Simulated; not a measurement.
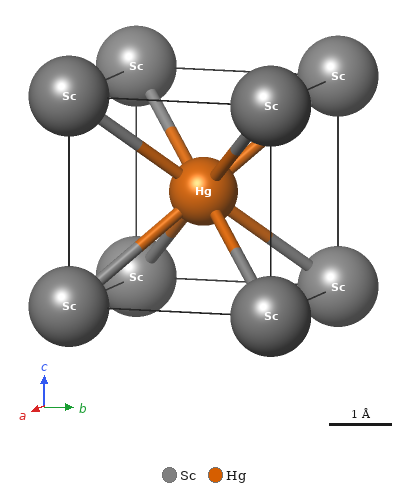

Fig. 1: The structure (ball-and-stick view of the cell of the calculation, seen slightly off an axis). An atom can appear more than once, as a periodic image.

**Single-point calculation of ScHg**

ScHg (2 atoms in the cell), computed with DFT, PBEsol, plane waves, PAW, spin-orbit coupling, Ueff = 3 eV on Sc d.

The structure was built on a prototype by a generator; it need not be a known phase.

**What the program printed**
```
Sc: projections on atomic orbitals take those of the free atom [Ne] 3s2 3p6 3d1 4s2, of charge +0.00 (hamiltonian.pseudopotentials.projection_atoms); the dataset's partial waves leave at most 1.5e-10 of an orbital's norm unspanned inside its sphere
Hg: projections on atomic orbitals take those of the free atom [Kr 4d10 4f14] 5s2 5p6 5d10 6s2, of charge +0.00 (hamiltonian.pseudopotentials.projection_atoms); the dataset's partial waves leave at most 5.5e-6 of an orbital's norm unspanned inside its sphere
Engine: dft, x86_64-unknown-linux-gnu
Pseudopotentials: kind: paw_fr
Pseudopotential: Sc, paw_fr, valence charge 11, recommended cutoff 420 eV (normal), Sc.paw#standard-fr
Pseudopotential: Hg, paw_fr, valence charge 20, recommended cutoff 420 eV (normal), Hg.paw#standard-fr
Functional definition: PBEsol
  exchange = pbesol_x
  correlation = pbesol_c
non-collinear run that drives no moment, with spin-orbit: no starting moment large enough to seed its density (crystal.atoms[].spin), no starting occupations that ask for one, no magnetisation constraint and no magnetic field, so the semilocal B_xc is pinned to zero
Crystal: 2 atoms, lattice volume = 42.144 Å³
Basis set: ecut = 420 eV, 799 PW (Γ), exchange–correlation on 48×48×48 points (8 copies of the dense FFT grid, shifted against one another)
Bands: 40, of which v1, the nominal top of the filled ones, is band 31 counted from 1 (30 counted from 0)
Symmetry: 48 space group operations + 48 with time reversal
Magnetic group: BNS 221.93 (UNI 1595), of the structure as read, at distance tolerance 3.5e-5 Å
k-points: 35 of 512
Projection manifold: j_resolved (fully-relativistic pseudo-atomic orbitals)
Non-local potential: Sc, projectors of the file, l = 0: 3, l = 1: 4, l = 2: 6, l = 3: 2
Non-local potential: Hg, projectors of the file, l = 0: 3, l = 1: 4, l = 2: 4, l = 3: 2
PAW form: soft (Blöchl's): semilocal exchange-correlation on the pseudo side does not see the compensation charge
PAW frozen core: Sc, regenerated for the run's functional, and the local potential with it (the file was generated under x = pbe(κ = 0.804, μ = 0.2195149727645171), c = pbe(β = 0.06672455060314922))
PAW frozen core: Hg, regenerated for the run's functional, and the local potential with it (the file was generated under x = pbe(κ = 0.804, μ = 0.2195149727645171), c = pbe(β = 0.06672455060314922))
PAW one-centre angular grid: Sc, 590 points (default); XC on 96 Gauss nodes
PAW one-centre angular grid: Hg, 590 points (default); XC on 64 Gauss nodes
Initial density: superposition of atomic densities (chi_scale 0.1, normalization cell, long waves kept (reshape's long-wave potential 0.00 eV rms))
Initial wavefunctions: pseudopotential atomic-orbital guess
Functional: x = pbesol(κ = 0.804, μ = 0.12345679012345678), c = pbesol(β = 0.046)
SCF iter   1: F=—  HF=-15822.542021 eV  |F-HF|=—  |Δ(HF+E_count)|=         —  Δρ=1.14e-1  dr2=9.72e0  dr2_m=0.00e0 (ungated)  ethr=3.10e-3  |M|=0.00e0 ∫|m|=0.00e0 μB  |m|>n=0.0e0 m-floor=0.0e0 τ_xc=0.0e0  β_m=0.30  ⟨swp⟩=6.7  Hψ=6320  notcnv=0  defer=4
preconditioner: auto → Kerker (q_TF=auto, 2.592 Å⁻¹)  [metal: Δε(μ)=0.043 eV  Ē_g=5.483 eV  σ=0.050 eV  W_gap=0.42  n_scr=18 (ndim 8)  ℏωp=22.2 eV  f_vac=0.000  D(μ)=2.76/eV (n_scr^D=26)]
spin=Noncollinear: Kerker preconditioning applied to the charge; magnetization (m_x, m_y, m_z) channels mix plain (no charge-response kernel on spin).
SCF iter   2: F=—  HF=-15821.077771 eV  |F-HF|=—  |Δ(HF+E_count)|=    1.46e0  Δρ=5.50e-2  dr2=2.42e0  dr2_m=0.00e0 (ungated)  ethr=3.10e-3  |M|=0.00e0 ∫|m|=0.00e0 μB  |m|>n=0.0e0 m-floor=0.0e0 τ_xc=0.0e0  β_m=0.43  ⟨swp⟩=2.1  Hψ=2426  notcnv=0  defer=88
SCF iter   3: F=—  HF=-15820.521488 eV  |F-HF|=—  |Δ(HF+E_count)|=   5.56e-1  Δρ=1.69e-2  dr2=1.50e-1  dr2_m=0.00e0 (ungated)  ethr=3.10e-3  |M|=0.00e0 ∫|m|=0.00e0 μB  |m|>n=0.0e0 m-floor=0.0e0 τ_xc=0.0e0  β_m=0.66  ⟨swp⟩=2.0  Hψ=2420  notcnv=0  defer=88
SCF iter   4: F=—  HF=-15820.509596 eV  |F-HF|=—  |Δ(HF+E_count)|=   1.19e-2  Δρ=6.60e-3  dr2=1.60e-2  dr2_m=0.00e0 (ungated)  ethr=4.84e-4  |M|=0.00e0 ∫|m|=0.00e0 μB  |m|>n=0.0e0 m-floor=0.0e0 τ_xc=0.0e0  β_m=0.77  ⟨swp⟩=2.1  Hψ=2416  notcnv=0  defer=90
SCF iter   5: F=—  HF=-15820.508921 eV  |F-HF|=—  |Δ(HF+E_count)|=   6.75e-4  Δρ=1.73e-3  dr2=9.29e-4  dr2_m=0.00e0 (ungated)  ethr=5.15e-5  |M|=0.00e0 ∫|m|=0.00e0 μB  |m|>n=0.0e0 m-floor=0.0e0 τ_xc=0.0e0  β_m=0.89  ⟨swp⟩=2.8  Hψ=2312  notcnv=0  defer=94
SCF iter   6: F=—  HF=-15820.509967 eV  |F-HF|=—  |Δ(HF+E_count)|=   1.05e-3  Δρ=9.96e-4  dr2=3.48e-4  dr2_m=0.00e0 (ungated)  ethr=3.00e-6  |M|=0.00e0 ∫|m|=0.00e0 μB  |m|>n=0.0e0 m-floor=0.0e0 τ_xc=0.0e0  β_m=0.94  ⟨swp⟩=2.0  Hψ=1832  notcnv=0  defer=94
SCF iter   7: F=—  HF=-15820.510323 eV  |F-HF|=—  |Δ(HF+E_count)|=   3.56e-4  Δρ=3.49e-4  dr2=6.52e-5  dr2_m=0.00e0 (ungated)  ethr=1.12e-6  |M|=0.00e0 ∫|m|=0.00e0 μB  |m|>n=0.0e0 m-floor=0.0e0 τ_xc=0.0e0  β_m=0.97  ⟨swp⟩=2.8  Hψ=2140  notcnv=0  defer=94
SCF iter   8: F=—  HF=-15820.510312 eV  |F-HF|=—  |Δ(HF+E_count)|=   1.08e-5  Δρ=1.22e-4  dr2=6.73e-6  dr2_m=0.00e0 (ungated)  ethr=2.10e-7  |M|=0.00e0 ∫|m|=0.00e0 μB  |m|>n=0.0e0 m-floor=0.0e0 τ_xc=0.0e0  β_m=0.99  ⟨swp⟩=2.0  Hψ=1930  notcnv=0  defer=94
SCF iter   9: F=-15820.510314 eV  HF=-15820.510314 eV  |F-HF|=3.03e-8  |Δ(HF+E_count)|=   2.55e-6  Δρ=1.07e-5  dr2=3.48e-8  dr2_m=0.00e0 (ungated)  ethr=3.23e-10  |M|=0.00e0 ∫|m|=0.00e0 μB  |m|>n=0.0e0 m-floor=0.0e0 τ_xc=0.0e0  ⟨swp⟩=3.0  Hψ=5192  notcnv=0
SCF 1 converged in 9 iterations: F = -15820.510314 eV  dr2 = 3.48e-8
  greatest PAW one-centre occupation: 1.000 electrons in one spin orbital (limit 2), on the Hg atom at site 1 (counted from 0), in its partial waves of l = 0
```

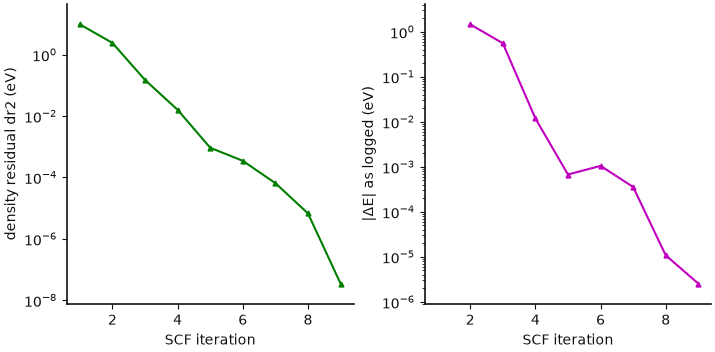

Fig. 2: Convergence of the self-consistent field: density residual dr2 and size of the energy change against the SCF iteration. The residual falls at every step.

```
SCF converged after 9 iterations
Magnetization: |M| = 0.0000 μB,  M = (+0.0000, +0.0000, +0.0000) μB
Absolute magnetization: 0.0000 μB (∫|m|)
  site 0: m = (+0.0000, +0.0000, +0.0000) μB, |m| = 0.0000 μB  (R = 1.24 Å)
  site 1: m = (+0.0000, +0.0000, +0.0000) μB, |m| = 0.0000 μB  (R = 1.24 Å)
Free energy (F): -15820.510314 eV
Harris-Foulkes:  -15820.510314 eV  (|F-HF|=3.03e-8)
Internal energy: -15820.505696 eV  (E = F + TS)
E sigma→0 (E₀):  -15820.508005 eV
Entropy (-TS):   -0.004619 eV (-2.309 meV/atom)
Fermi energy:    14.462642 eV
--- Per-component energies (eV) ---
  E_band       = -533.414112
  E_kinetic    = 865.362749
  E_local      = -3312.286910  (includes V_loc(G=0)·N_el)
  E_nonlocal   = 140.911634
  E_hartree    = 1357.547239
  E_xc         = -324.761928
  E_vxc        = -393.575545  (∫ρ·V_xc dr)
  E_hubbard    = -0.067530  (on-site DFT+U / exact-exchange correction)
  E_vhub       = -0.135106  (the Hubbard potential's part of the band-sum identity)
  E_paw        = -10759.319947  (= ΣΔE_a)
  E_vpaw       = -548.792806  (= ΣTr[D̂ρ^β])
  E_aug_tail   = 0.000856  (compensation charges beyond the density's cutoff)
  E_ewald      = -3788.355760
  E_core_change = 0.463899  (= ΣΔE_core)
  E_smearing   = -0.004619  (= −TS)
  E_closure    = 0.000000  (closes the sum)
  Σ components = -15820.510314   (vs F -15820.510314, Δ=0.00e0)
DFT+U double counting: amf (around mean field; hamiltonian.hubbard.double_counting)
--- Hubbard shell moments (per corrected site; Tr N, ν in electrons; μ in μ_B) ---
  shell 0: Tr N=2.1088  μ_S=(+0.0000, -0.0000, +0.0000)  μ_L=(+0.0000, +0.0000, -0.0000)  μ=(+0.0000, +0.0000, +0.0000)  ν=0.0389 (axis n/a)
--- Forces (eV/Å), atoms counted from 1 ---
  atom   1  Sc     0.00000000     0.00000000     0.00000000
  atom   2  Hg    -0.00000000     0.00000000    -0.00000000
  max |Σ_I F_I| component: 8.27e-25 eV/Å
--- Stress (GPa, compression-positive) ---
       -1.897942       0.000000       0.000000
        0.000000      -1.897942       0.000000
        0.000000       0.000000      -1.897942
  P = ⅓ Tr σ = -1.8979 GPa (-18.979 kbar)
Occupation matrices written to [file]
```

The run was set up as follows.

**Input**
```yaml
crystal:
  lattice:
    - [3.4800002202, 0.0, 0.0]
    - [0.0, 3.4800002202, 0.0]
    - [0.0, 0.0, 3.4800002202]
  atoms:
    - { symbol: Sc, position: [0.0, 0.0, 0.0] }
    - { symbol: Hg, position: [0.5, 0.5, 0.5] }
basis:
  ecutwfc: 420
  ecutrho_ratio: 4
kpoints:
  mp_grid: { grid: [8, 8, 8] }
hamiltonian:
  xc: pbesol
  hubbard: { sites: [{ species: Sc, l: d, u_eff: 3.0 }], double_counting: amf }
scf:
  occupations: { method: gaussian, width: 0.05 }
  lower_state_search: standard
output:
  forces: true
  stress: true
magnetization:
  noncollinear: true
  spin_orbit: true
```

Launch command:
```bash
dft run input.yaml --threads 4 --pin off --max-ram 9216MiB --backend cpu --events-out ev --progress --plain --runs-dir out
```

**Key numbers**

- outcome: converged
- space group (tolerance 0.01 Å): Pm-3m (221)
- electrons treated: 31
- free energy: −15820.5103 eV
- Fermi energy: 14.463 eV
- net moment of the cell: 0.00 μB
- integrated absolute moment: 0.00 μB
- pressure: −1.90 GPa
- largest force (length of the vector): under 0.001 eV/Å
- hardware: 4 threads of AMD EPYC (Zen 5), 16 GiB of memory available, shared host
- wall time: 2.2 s (CPU time 7.8 s)
- peak memory: 0.71 GiB

Settings chosen away from the usual ones: hamiltonian.hubbard = {"sites": [{"species": "Sc", "l": "d", "u_eff": 3.0}], "double_counting": "amf"}, scf.lower_state_search = "standard".
